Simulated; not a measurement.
# Charge states of V_O in SiO₂

An O vacancy (V_O) in SiO₂ (P4₂/mnm), in a supercell of 96 atoms. The energies are PBEsol results of an electronic-structure code, at geometries from r²SCAN. Zero on the horizontal axis is the valence edge.

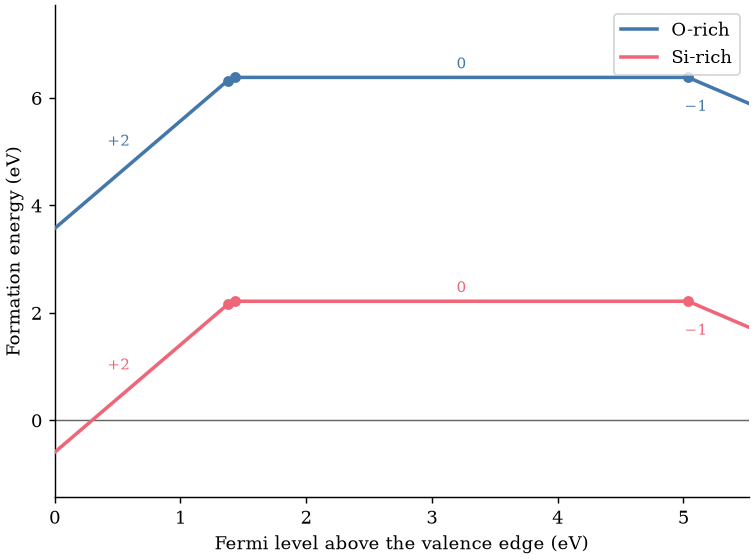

From the valence edge to the conduction edge the lowest charge state goes +2 → +1 → 0 → −1. The transition levels are ε(+2/+1) = 1.38 eV, ε(+1/0) = 1.44 eV and ε(0/−1) = 5.04 eV, counted from the valence edge. The range of +1 is narrower than the shift that the finite-size corrections give these levels, so it is uncertain. Going from O-rich to Si-rich conditions lowers all formation energies by 4.17 eV and leaves the transition levels where they are. Under Si-rich conditions the energy falls below zero for some positions of the Fermi level, where the crystal would take up the defect by itself. Compounds other than the host aren't considered in these limits. Charge states from +2 to −1 were run. The corrections for finite cell size reach 0.44 eV. The gap of 5.52 eV is that of PBEsol, which is as a rule too small; with a hybrid functional levels can move by an eV or more too.

Values given without a source come from calculations.

Measured cost of this study's runs, whether or not they are used above, all on 8 threads of Arm Neoverse V2, shared host:

| run | level | formula | atoms | charge | k-mesh | cutoff | wall time |
| --- | --- | --- | --- | --- | --- | --- | --- |
| SCF | PBEsol, spin-polarised | Si32O63 | 95 | -1 | 1×1×1 | 420 eV | 29 s |
| SCF | PBEsol | Si32O63 | 95 | 0 | 1×1×1 | 420 eV | 12 s |
| SCF | PBEsol, spin-polarised | Si32O63 | 95 | +1 | 1×1×1 | 420 eV | 29 s |
| SCF | PBEsol | Si32O63 | 95 | +2 | 1×1×1 | 420 eV | 12 s |
| SCF | PBEsol | SiO2 | 12 | 0 | 2×2×2 | 420 eV | 0.72 s |
| SCF and bands | PBEsol | SiO2 | 6 | 0 | 7×7×10 | 420 eV | 1.5 s |
| place-levels (post-processing) | PBEsol | Si32O63 | 95 | 0 | – | – | 0.26 s |

Each time is that of one step. Some steps read the files of earlier runs, which need not all be listed here.
